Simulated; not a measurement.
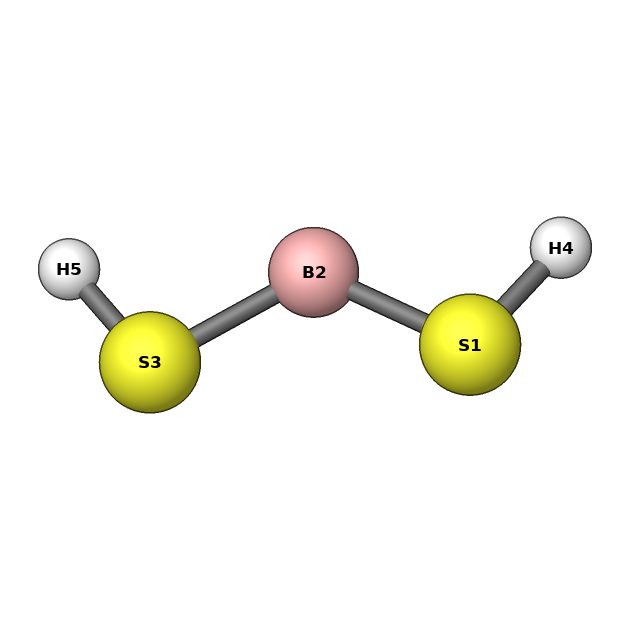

The questions are on Mulliken charges. The species is neutral and a spin doublet. Geometry: atoms displaced at random (about 0.03 Å) from a stationary point of GFN2-xTB. Method: UKS r2SCAN0-D4/def2-TZVPP.

### Which atom carries the highest charge (most positive or least negative)?

H5 (0.12 e).

### And the lowest?

S3 (−0.12 e).

List the Mulliken charges.

| atom | value (e) |
| --- | --- |
| S1 | −0.08 |
| B2 | −0.03 |
| S3 | −0.12 |
| H4 | 0.11 |
| H5 | 0.12 |

Mulliken values depend strongly on the basis set and can even reverse the polarity of a bond.

Cost: the r2SCAN0-D4/def2-TZVPP run behind this (5 atoms in its input) took 3.3 s (wall time) on 4 threads of Arm Neoverse V2. The host was shared with other jobs. The program was a development build.
